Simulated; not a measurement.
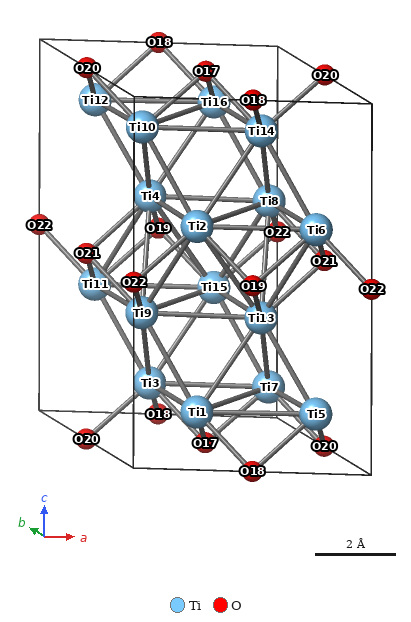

*The structure as given in the input (ball-and-stick view of the cell of the calculation, seen slightly off an axis; atoms are numbered from 1 in the order of the input). An atom can appear more than once, as a periodic image.*

**Ti8O3: density-of-states calculation (part 1 of 2)**

The run: density-of-states calculation of Ti8O3 (C2/m, 22 atoms in the cell). Method and program: DFT PBE+U, scalar-relativistic, plane waves, PAW, Ueff = 4 eV on Ti d, no spin polarisation.

The structure was built on a prototype by a generator; it need not be a known phase. It belongs to a series of runs on one base structure; here: 2 of 8 O atoms taken out at random, relaxed. Figures and captions count atoms from 1; the log counts them from 0 in places.

**The program's output**
```
Warning: at least one further symmetry operation maps every atom of the structure, as the run holds it, onto an atom to within 2.95e-5 (fractional), and is not used: no operation is sought that the atoms, as the run holds them, miss by more than 2.00e-5, twice crystal.symmetry.tolerance (1.0e-5). The run uses 1 unitary operations. The run imposes no operation that its atoms and lattice do not hold. Figures that only the operations left out would make equal are not made equal, and some can differ by far more than the structure misses those operations by: interpolated phonon frequencies and what the tetrahedron methods give by atom among them (crystal.symmetry.tolerance lists what is known). If the more symmetric structure is meant (of a frozen-density pass: in the run whose state it reads), write the positions to more decimals or symmetrise them. If the atoms are displaced on purpose, the operation is rightly left out
Ti: projections on atomic orbitals take those of the free atom [Ne] 3s2 3p6 3d2 4s2, of charge +0.00 (hamiltonian.pseudopotentials.projection_atoms); the dataset's partial waves leave at most 4.1e-7 of an orbital's norm unspanned inside its sphere
O: projections on atomic orbitals take those of the free atom [He] 2s2 2p4, of charge +0.00 (hamiltonian.pseudopotentials.projection_atoms); the dataset's partial waves leave at most 1.9e-8 of an orbital's norm unspanned inside its sphere
scf.n_extra_bands = 11 over 114 filled bands (N_el = 228.0): the run solves 125 bands
Engine: dft, aarch64-unknown-linux-gnu
Pseudopotentials: kind: paw
Pseudopotential: Ti, paw, valence charge 12, recommended cutoff 420 eV (normal), Ti.paw
Pseudopotential: O, paw, valence charge 6, recommended cutoff 420 eV (normal), O.paw
Functional definition: PBE
  parameter kappa = 0.804
  parameter beta = 0.06672455060314922
  exchange = pbe_x(kappa = kappa, mu = beta*pi^2/3)
  correlation = pbe_c(beta = beta)
Crystal: 22 atoms, lattice volume = 302.264 Å³
Basis set: ecut = 420 eV, 5863 PW (Γ), exchange–correlation on 90×90×144 points (8 copies of the dense FFT grid, shifted against one another)
Bands: 125, of which v1, the nominal top of the filled ones, is band 114 counted from 1 (113 counted from 0)
Symmetry: 1 space group operations
Space group: P1 (ITA 1), of the structure as read, at distance tolerance 6.7e-5 Å
k-points: 99 of 196 (time reversal used)
Non-local potential: Ti, projectors of the file, l = 0: 3, l = 1: 2, l = 2: 3, l = 3: 1
Non-local potential: O, projectors of the file, l = 0: 2, l = 1: 2, l = 2: 1
PAW form: soft (Blöchl's): semilocal exchange-correlation on the pseudo side does not see the compensation charge
PAW one-centre angular grid: Ti, 590 points (default); XC on 64 Gauss nodes
PAW one-centre angular grid: O, 110 points (default); XC on 64 Gauss nodes
Initial density: superposition of atomic densities (chi_scale 0.1, normalization cell, long waves of neutral atoms under a Hubbard term (reshape's long-wave potential 0.14 eV rms, cloud 2.26 Å wide))
Initial wavefunctions: pseudopotential atomic-orbital guess
Functional: x = pbe(κ = 0.804, μ = 0.2195149727645171), c = pbe(β = 0.06672455060314922)
SCF iter   1: F=—  HF=-43371.942910 eV  |F-HF|=—  |Δ(HF+E_count)|=         —  Δρ=1.32e-1  dr2=1.08e2  ethr=3.10e-3  ⟨swp⟩=5.4  Hψ=51073  notcnv=0
preconditioner: auto → Kerker (q_TF=auto, 2.603 Å⁻¹)  [metal: Δε(μ)=0.007 eV  Ē_g=5.311 eV  σ=0.100 eV  W_gap=0.04  n_scr=98 (ndim 8)  ℏωp=21.4 eV  f_vac=0.000  D(μ)=14.40/eV (n_scr^D=134)]
SCF iter   2: F=—  HF=-43358.081960 eV  |F-HF|=—  |Δ(HF+E_count)|=    1.39e1  Δρ=5.07e-2  dr2=2.10e1  ethr=3.10e-3  ⟨swp⟩=4.0  Hψ=30497  notcnv=0  defer=98
SCF iter   3: F=—  HF=-43355.107077 eV  |F-HF|=—  |Δ(HF+E_count)|=    2.97e0  Δρ=2.82e-2  dr2=1.01e1  ethr=3.10e-3  ⟨swp⟩=3.0  Hψ=21416  notcnv=0  defer=105
SCF iter   4: F=—  HF=-43352.819979 eV  |F-HF|=—  |Δ(HF+E_count)|=    2.29e0  Δρ=1.41e-2  dr2=1.18e0  ethr=3.10e-3  ⟨swp⟩=4.0  Hψ=20137  notcnv=0  defer=107
SCF iter   5: F=—  HF=-43352.743556 eV  |F-HF|=—  |Δ(HF+E_count)|=   7.64e-2  Δρ=1.30e-2  dr2=7.86e-1  ethr=5.16e-4  ⟨swp⟩=3.6  Hψ=21173  notcnv=0  defer=122
SCF iter   6: F=—  HF=-43352.701849 eV  |F-HF|=—  |Δ(HF+E_count)|=   4.17e-2  Δρ=3.81e-3  dr2=3.31e-2  ethr=3.45e-4  ⟨swp⟩=3.3  Hψ=15829  notcnv=0  defer=121
SCF iter   7: F=—  HF=-43352.729591 eV  |F-HF|=—  |Δ(HF+E_count)|=   2.77e-2  Δρ=3.88e-3  dr2=7.16e-2  ethr=1.45e-5  ⟨swp⟩=3.7  Hψ=29340  notcnv=0  defer=122
SCF iter   8: F=—  HF=-43352.726417 eV  |F-HF|=—  |Δ(HF+E_count)|=   3.17e-3  Δρ=1.13e-3  dr2=4.29e-3  ethr=1.45e-5  ⟨swp⟩=2.9  Hψ=26418  notcnv=0  defer=123
SCF iter   9: F=—  HF=-43352.728055 eV  |F-HF|=—  |Δ(HF+E_count)|=   1.64e-3  Δρ=4.56e-4  dr2=6.46e-4  ethr=1.88e-6  ⟨swp⟩=2.4  Hψ=16835  notcnv=0  defer=123
SCF iter  10: F=—  HF=-43352.728341 eV  |F-HF|=—  |Δ(HF+E_count)|=   2.86e-4  Δρ=2.63e-4  dr2=2.55e-4  ethr=2.83e-7  ⟨swp⟩=3.0  Hψ=24469  notcnv=0  defer=122
SCF iter  11: F=—  HF=-43352.728313 eV  |F-HF|=—  |Δ(HF+E_count)|=   2.78e-5  Δρ=1.01e-4  dr2=3.00e-5  ethr=1.12e-7  ⟨swp⟩=2.0  Hψ=17273  notcnv=0  defer=122
SCF iter  12: F=—  HF=-43352.728567 eV  |F-HF|=—  |Δ(HF+E_count)|=   2.54e-4  Δρ=5.65e-5  dr2=1.12e-5  ethr=1.32e-8  ⟨swp⟩=2.1  Hψ=17509  notcnv=0  defer=122
SCF iter  13: F=—  HF=-43352.728569 eV  |F-HF|=—  |Δ(HF+E_count)|=   1.55e-6  Δρ=4.28e-5  dr2=8.64e-6  ethr=4.89e-9  ⟨swp⟩=2.0  Hψ=17198  notcnv=0  defer=122
SCF iter  14: F=—  HF=-43352.728569 eV  |F-HF|=—  |Δ(HF+E_count)|=   5.51e-7  Δρ=2.78e-5  dr2=2.96e-6  ethr=3.79e-9  ⟨swp⟩=2.0  Hψ=16088  notcnv=0  defer=122
SCF iter  15: F=—  HF=-43352.728569 eV  |F-HF|=—  |Δ(HF+E_count)|=   4.15e-7  Δρ=1.40e-5  dr2=7.45e-7  ethr=1.30e-9  ⟨swp⟩=2.1  Hψ=17116  notcnv=0  defer=122
SCF iter  16: F=—  HF=-43352.728570 eV  |F-HF|=—  |Δ(HF+E_count)|=   2.02e-7  Δρ=1.12e-5  dr2=5.80e-7  ethr=3.27e-10  ⟨swp⟩=2.4  Hψ=16878  notcnv=0  defer=122
SCF iter  17: F=—  HF=-43352.728570 eV  |F-HF|=—  |Δ(HF+E_count)|=   3.39e-8  Δρ=6.54e-6  dr2=2.00e-7  ethr=2.54e-10  ⟨swp⟩=2.1  Hψ=16373  notcnv=0  defer=122
SCF iter  18: F=—  HF=-43352.728570 eV  |F-HF|=—  |Δ(HF+E_count)|=   1.45e-8  Δρ=4.97e-6  dr2=1.27e-7  ethr=4.39e-11  ⟨swp⟩=18.5  Hψ=84702  notcnv=0
SCF iter  19: F=-43352.728570 eV  HF=-43352.728570 eV  |F-HF|=7.57e-9  |Δ(HF+E_count)|=   3.04e-9  Δρ=1.75e-6  dr2=1.28e-8  ethr=4.39e-11  ⟨swp⟩=8.5  Hψ=67551  notcnv=0
SCF 1 converged in 19 iterations: F = -43352.728570 eV  dr2 = 1.28e-8
  greatest PAW one-centre occupation: 0.999 electrons in one spin orbital (limit 2), on the Ti atom at site 12 (counted from 0), in its partial waves of l = 0
```

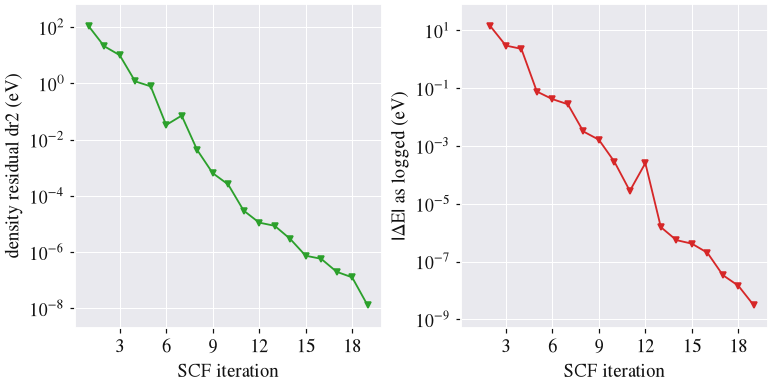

*Convergence of the self-consistent field: density residual dr2 and size of the energy change against the SCF iteration.*

The residual comes down, with one marked jump up, by a factor of about 2, at step 7.

```
SCF converged after 19 iterations
Free energy (F): -43352.728570 eV
Harris-Foulkes:  -43352.728570 eV  (|F-HF|=7.57e-9)
Internal energy: -43352.674946 eV  (E = F + TS)
E sigma→0 (E₀):  -43352.701758 eV
Entropy (-TS):   -0.053624 eV (-2.437 meV/atom)
Fermi energy:    14.579800 eV
--- Per-component energies (eV) ---
  E_band       = -2398.940972
  E_kinetic    = 5398.673407
  E_local      = -14532.799921  (includes V_loc(G=0)·N_el)
  E_nonlocal   = 394.629766
  E_hartree    = 5876.510438
  E_xc         = -2007.924957
  E_vxc        = -2524.276028  (∫ρ·V_xc dr)
  E_hubbard    = 63.381873  (on-site DFT+U / exact-exchange correction)
  E_vhub       = 37.044145  (the Hubbard potential's part of the band-sum identity)
  E_paw        = -17696.219575  (= ΣΔE_a)
  E_vpaw       = -2925.252125  (= ΣTr[D̂ρ^β])
  E_aug_tail   = 0.016622  (compensation charges beyond the density's cutoff)
  E_ewald      = -20848.942598
  E_smearing   = -0.053624  (= −TS)
  E_closure    = 0.000000  (closes the sum)
  Σ components = -43352.728570   (vs F -43352.728570, Δ=0.00e0)
--- Forces (eV/Å), atoms counted from 1 ---
  atom   1  Ti     0.00906288     0.02127439     0.01234720
  atom   2  Ti    -0.01374788    -0.01845857     0.01203179
  atom   3  Ti     0.01406307    -0.00791568     0.03920075
  atom   4  Ti    -0.02218145     0.01281860    -0.04390025
  atom   5  Ti    -0.02243983     0.01231625    -0.04411489
  atom   6  Ti     0.01357373    -0.00786830     0.03985578
  atom   7  Ti    -0.01388556    -0.01787276     0.01300903
  atom   8  Ti     0.00919001     0.02117102     0.01212210
  atom   9  Ti    -0.00913888    -0.02110562    -0.01240509
  atom  10  Ti     0.01432236     0.01831069    -0.01223205
  atom  11  Ti    -0.01405469     0.00845120    -0.03932296
  atom  12  Ti     0.02219255    -0.01243496     0.04421097
  atom  13  Ti     0.02214213    -0.01276600     0.04392318
  atom  14  Ti    -0.01460948     0.00826285    -0.03986518
  atom  15  Ti     0.01379621     0.01860881    -0.01177250
  atom  16  Ti    -0.00913702    -0.02174562    -0.01258395
  atom  17  O      0.00049295    -0.00004730    -0.00003166
  atom  18  O      0.00019477    -0.00013103    -0.00021670
  atom  19  O     -0.00002937    -0.00018576     0.00014424
  atom  20  O     -0.00014705    -0.00000941     0.00019870
  atom  21  O      0.00021594    -0.00009030    -0.00007736
  atom  22  O      0.00012646    -0.00058737    -0.00051749
  max |Σ_I F_I| component: 4.86e-6 eV/Å
--- Stress (GPa, compression-positive) ---
       -0.095742      -0.016422       0.027990
       -0.016422      -0.112728      -0.019153
        0.027990      -0.019153       0.092579
  P = ⅓ Tr σ = -0.0386 GPa (-0.386 kbar)
--- Band table (eV; the first three rows and the last of 99) ---
  k-point 0: bands = ["-43.5582", "-43.5423", "-43.5224", "-43.5129", "-43.4172", "-43.4120", "-43.3761", "-43.3695", "-43.3400", "-43.3390", "-43.3387", "-43.3354", "-43.3311", "-43.3225", "-43.3144", "-43.3105", "-20.0697", "-20.0609", "-20.0509", "-20.0420", "-20.0158", "-20.0155", "-19.9855", "-19.9719", "-19.9352", "-19.9010", "-19.8572", "-19.8106", "-19.8047", "-19.7880", "-19.7395", "-19.7249", "-19.7233", "-19.6774", "-19.6677", "-19.6619", "-19.6608", "-19.6319", "-19.6266", "-19.5888", "-19.5855", "-19.5813", "-19.5701", "-19.5684", "-19.5674", "-19.5640", "-19.5561", "-19.5544", "-19.5465", "-19.5414", "-19.5383", "-19.5288", "-19.5145", "-19.4927", "-19.4777", "-19.4311", "-19.4233", "-19.4055", "-19.3851", "-19.3815", "-19.3740", "-19.3706", "-19.3682", "-19.3658", "-6.4706", "-6.4334", "-6.0988", "-6.0982", "-6.0604", "-6.0600", "6.3257", "6.3370", "6.5784", "6.9509", "6.9730", "6.9765", "6.9788", "7.0125", "7.6066", "7.6100", "7.6349", "7.6726", "8.2182", "8.2550", "8.2949", "8.3453", "8.4044", "8.4108", "9.5328", "11.5530", "11.5746", "12.4037", "12.4069", "12.4377", "12.7688", "12.9570", "13.0445", "13.0836", "13.2567", "13.2592", "13.2654", "13.2765", "13.3009", "13.3668", "13.4345", "13.4854", "13.5006", "13.5650", "13.6914", "13.9646", "14.0837", "14.1413", "14.1935", "14.3716", "14.4276", "14.9331", "14.9971", "15.0455", "15.1733", "15.2740", "15.2986", "15.3323", "15.3618", "15.4019", "15.4137"]
  k-point 1: bands = ["-43.5563", "-43.5454", "-43.5203", "-43.5139", "-43.4168", "-43.4132", "-43.3743", "-43.3698", "-43.3394", "-43.3388", "-43.3383", "-43.3341", "-43.3327", "-43.3255", "-43.3127", "-43.3105", "-20.0714", "-20.0570", "-20.0504", "-20.0464", "-20.0186", "-20.0007", "-19.9710", "-19.9576", "-19.9449", "-19.9285", "-19.8659", "-19.8371", "-19.8102", "-19.7686", "-19.7579", "-19.7143", "-19.7089", "-19.6815", "-19.6708", "-19.6558", "-19.6420", "-19.6360", "-19.6095", "-19.6021", "-19.5846", "-19.5819", "-19.5812", "-19.5746", "-19.5688", "-19.5636", "-19.5575", "-19.5513", "-19.5382", "-19.5379", "-19.5377", "-19.5352", "-19.4975", "-19.4872", "-19.4787", "-19.4315", "-19.4218", "-19.4028", "-19.3893", "-19.3868", "-19.3779", "-19.3752", "-19.3681", "-19.3675", "-6.4652", "-6.4389", "-6.0989", "-6.0985", "-6.0605", "-6.0602", "6.3280", "6.3360", "6.6306", "6.9336", "6.9553", "6.9735", "6.9752", "6.9763", "7.6138", "7.6165", "7.6312", "7.6629", "8.2240", "8.2501", "8.3022", "8.3378", "8.4046", "8.4091", "9.7248", "10.8719", "12.1468", "12.4794", "12.4921", "12.5468", "12.6859", "12.9360", "12.9754", "13.0015", "13.2154", "13.2257", "13.2462", "13.2514", "13.2859", "13.3076", "13.4293", "13.4363", "13.4809", "13.6385", "13.7211", "13.7728", "13.8763", "14.1461", "14.4593", "14.5581", "14.7606", "14.9697", "14.9723", "15.0296", "15.1955", "15.2236", "15.2848", "15.2887", "15.3062", "15.3704", "15.4541"]
```

Time and hardware: the PBE+U single point behind this (22 atoms in its input) took 6.8 min of wall time on 4 threads of Arm Neoverse V2, with a peak memory of 5.2 GiB. The command was `dft run input.yaml --threads 4 --pin off --max-ram 9216MiB --backend cpu --events-out ev --progress --plain --runs-dir out`. The host was shared, and the program was a development build.
